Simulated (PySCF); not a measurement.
# Excited-state calculation of C4H7FO3

The run: excited-state calculation of C4H7FO3, SMILES COC(=O)COCF. Method and program: TDDFT PBE0/def2-SVPD, vertical, gas phase, core orbitals frozen in the response (PySCF 2.14.0).

The geometry comes from this level: GFN2-xTB.

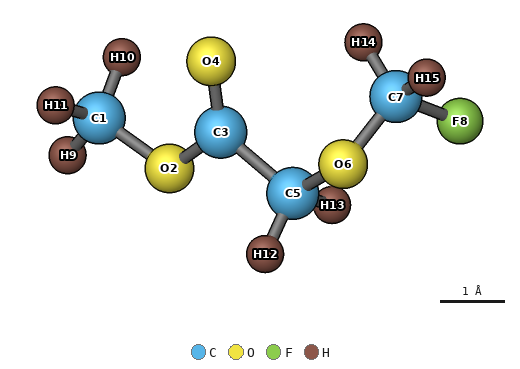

*The input geometry (ball-and-stick view, seen at a tilt; atoms are numbered from 1 in the order of the input).*

Bond lengths as drawn: C–C 1.52 Å, C–F 1.38 Å, C–H 1.09 to 1.10 Å and C–O 1.20 to 1.42 Å.

## Input
```
{"job": {"kind": "uv", "xc": "PBE0", "basis": "def2-SVPD", "nstates": 6, "ntriplets": 2}, "charge": 0, "multiplicity": 1}
C     -2.789797     0.030089    -0.364233
O     -1.582256    -0.673916    -0.087493
C     -0.480341     0.069778     0.026165
O     -0.454686     1.264121    -0.094814
C      0.723318    -0.820118     0.312428
O      1.894926    -0.093534     0.621119
C      2.475191     0.562692    -0.433561
F      2.999821    -0.340965    -1.336827
H     -3.557974    -0.727572    -0.492484
H     -2.681163     0.627684    -1.271113
H     -3.037868     0.692457     0.466974
H      0.509384    -1.435322     1.188657
H      0.882586    -1.483805    -0.548196
H      1.780824     1.194356    -1.003290
H      3.313621     1.142044    -0.035073
```

The first line tells a small driver script what to run in PySCF; the rest is the geometry in Å.

Hardware: 1 CPU thread, shared host.

Run as:
```bash
OMP_NUM_THREADS=1 python <driver script> task.json out
```

## Output
```
coarse grid: 13032 points
cycle   1  E = -481.0304780720  dE =  1.205e+00  |g| = 1.004e+00  |ddm| = 5.132e+00
cycle   2  E = -480.6250605619  dE =  4.054e-01  |g| = 1.788e+00  |ddm| = 2.858e+00
cycle   3  E = -481.2034444339  dE = -5.784e-01  |g| = 2.767e-01  |ddm| = 2.076e+00
cycle   4  E = -481.2165718453  dE = -1.313e-02  |g| = 9.594e-02  |ddm| = 3.466e-01
cycle   5  E = -481.2181849686  dE = -1.613e-03  |g| = 1.657e-02  |ddm| = 9.956e-02
cycle   6  E = -481.2182348560  dE = -4.989e-05  |g| = 6.591e-03  |ddm| = 2.904e-02
cycle   7  E = -481.2182429038  dE = -8.048e-06  |g| = 1.314e-03  |ddm| = 6.977e-03
final grid: 127664 points
cycle   8  E = -481.3032010903  dE = -2.720e-05  |g| = 1.423e-02  |ddm| = 1.133e-01
cycle   9  E = -481.3031515323  dE =  4.956e-05  |g| = 2.187e-02  |ddm| = 3.661e-02
cycle  10  E = -481.3032378669  dE = -8.633e-05  |g| = 2.336e-03  |ddm| = 2.213e-02
cycle  11  E = -481.3032388832  dE = -1.016e-06  |g| = 4.939e-04  |ddm| = 2.547e-03
cycle  12  E = -481.3032389257  dE = -4.253e-08  |g| = 1.606e-04  |ddm| = 6.339e-04
cycle  13  E = -481.3032389311  dE = -5.302e-09  |g| = 3.310e-05  |ddm| = 2.074e-04
cycle  14  E = -481.3032389312  dE = -1.844e-10  |g| = 1.281e-05  |ddm| = 4.829e-05
```

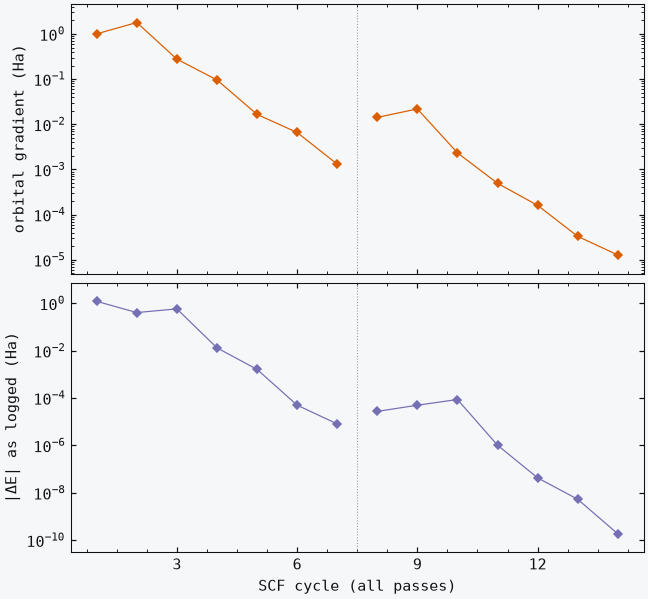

*Convergence of the self-consistent field: orbital gradient and size of the energy change against the SCF cycle. The dotted line marks the change from a coarse to the final integration grid.*

The first 7 cycles use a coarse grid, the final grid takes over at cycle 8, and the field converges after 14 cycles in all.

```
converged SCF energy = -481.3032389312

Static polarisability (au): isotropic 61.667, principal 50.503 59.086 75.413

Singlet excitations
state   eV       nm        f      main configurations
  1   5.9216    209.4   0.00088   H->L 0.87, H-1->L 0.08
  2   7.4786    165.8   0.00444   H-1->L 0.65, H-2->L 0.21, H->L 0.12
  3   7.5329    164.6   0.00936   H->L+1 0.95
  4   8.0585    153.9   0.07777   H-3->L 0.43, H-2->L 0.29, H-1->L 0.16
  5   8.1211    152.7   0.02419   H-3->L 0.53, H-2->L 0.29
  6   8.3347    148.8   0.02207   H->L+2 0.67, H-1->L+1 0.18

Triplet excitations (Tamm-Dancoff, eV): 5.3699 6.1682
```

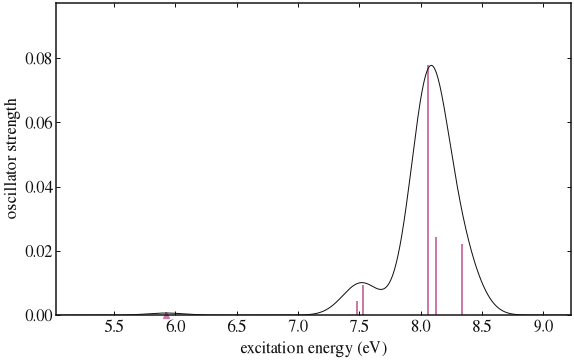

*Computed excitations as sticks (degenerate states added up, dark ones marked on the axis), with a Gaussian envelope of 0.35 eV full width at half maximum, scaled to the tallest.*

Of the 6 states the lowest lies at 5.92 eV (f = 0.001); the strongest line is at 8.06 eV, or 154 nm (f = 0.078).

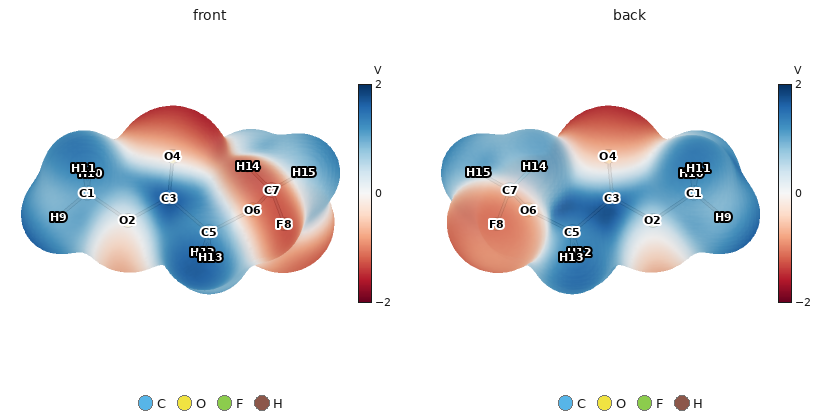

*The molecular electrostatic potential painted on the density surface at 0.004 e/bohr³, seen at a tilt and from behind; the colour scale runs from red (negative) to blue (positive).*

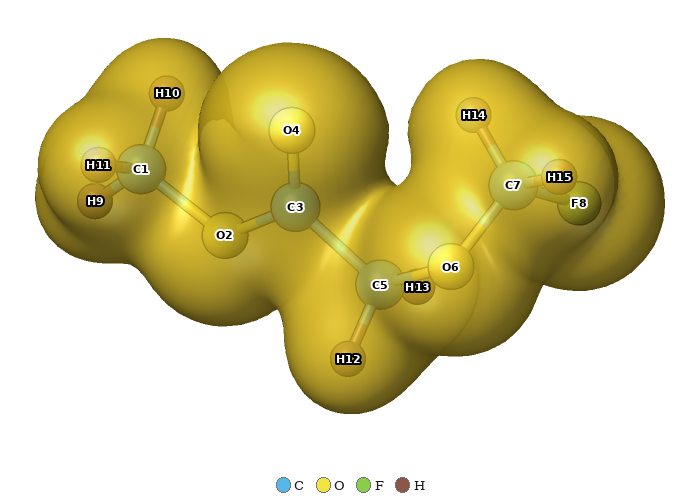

*Isosurface of the electron density at 0.1 e/Å³ (yellow), seen at a tilt.*

At this value the surface is in one piece. On the grid the lowest density along these lines, outside the cores, is 2.9 e/Å³ (C–O, 1.20 Å), 1.6 e/Å³ (C–F, 1.38 Å), 1.7 e/Å³ (C–C, 1.52 Å) and 1.9 e/Å³ (C–H, 1.09 Å).

## Key numbers

| quantity | value |
| --- | --- |
| outcome | converged |
| total energy | −481.303239 hartree |
| HOMO | −8.21 eV |
| LUMO | −0.14 eV |
| dipole moment | 2.60 D |
| mean polarisability | 61.67 a.u. |
| lowest singlet excitation | 5.92 eV |
| wall time | 48 s |
| peak memory | 0.87 GiB |

Hardware: one thread of Arm Neoverse V2. The machine was shared with other jobs.
